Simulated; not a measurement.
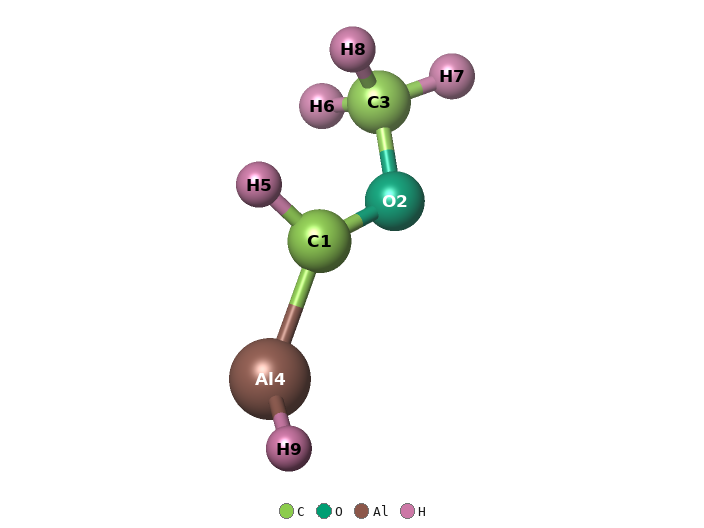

Atoms carry their numbers in the input. The computed structure is the end point of a PBE0-D4/def2-TZVP optimisation. No frequency run is at hand to confirm it as a minimum.

How are the neighbours of atom 4 arranged?

Answer. Al4 has 2 neighbours (C1 at 1.91, H9 at 1.60 Å); the arrangement is bent.

What is the geometry at C3?

Answer. C3 has 4 neighbours (O2 at 1.42, H6 at 1.09, H7 at 1.09, H8 at 1.09 Å); the arrangement is tetrahedral.

What is the geometry at O2?

Answer. O2 has 2 neighbours (C1 at 1.33, C3 at 1.42 Å); the arrangement is bent.

What is the dihedral angle Al4–C1–O2–C3?

Answer. 138° in size, that is anticlinal.

Run time: the PBE0-D4/def2-TZVP run behind this (9 atoms in its input) took 30 s (wall time) on 2 threads of Arm Neoverse V2. The host was shared, so the time is rough. The program was a development build.
